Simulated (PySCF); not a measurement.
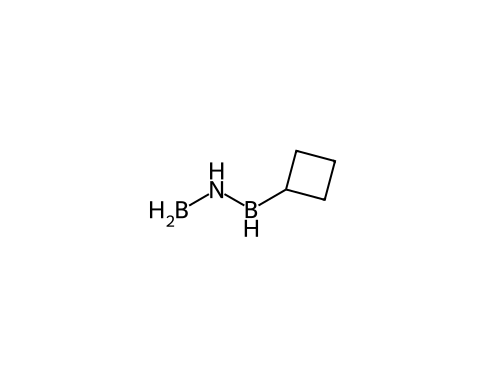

The computed structure is the end point of a GFN2-xTB optimisation. No frequency run is at hand to confirm it as a minimum. Properties computed with CAM-B3LYP/def2-SVPD, gas phase (PySCF 2.14.0). Excitations: vertical, linear response.

**What is the HOMO–LUMO gap?**

9.50 eV.

**Give the dipole moment at this level.**

1.51 D.

**Give the HOMO energy (Kohn–Sham orbital) at this level.**

−9.42 eV.

**Estimate the lowest vertical singlet excitation.**

6.03 eV.

The geometry is semi-empirical. Around B such bond lengths and angles can be off by a tenth of an ångström or more and by several degrees, and values that hang on the shape move with them.

Cost: the TDDFT CAM-B3LYP/def2-SVPD run behind this (18 atoms in its input) took 1.9 min on one thread of Intel Xeon at 2.5 GHz, with a peak memory of 1.1 GiB. The host was shared with other jobs, which can slow a run.
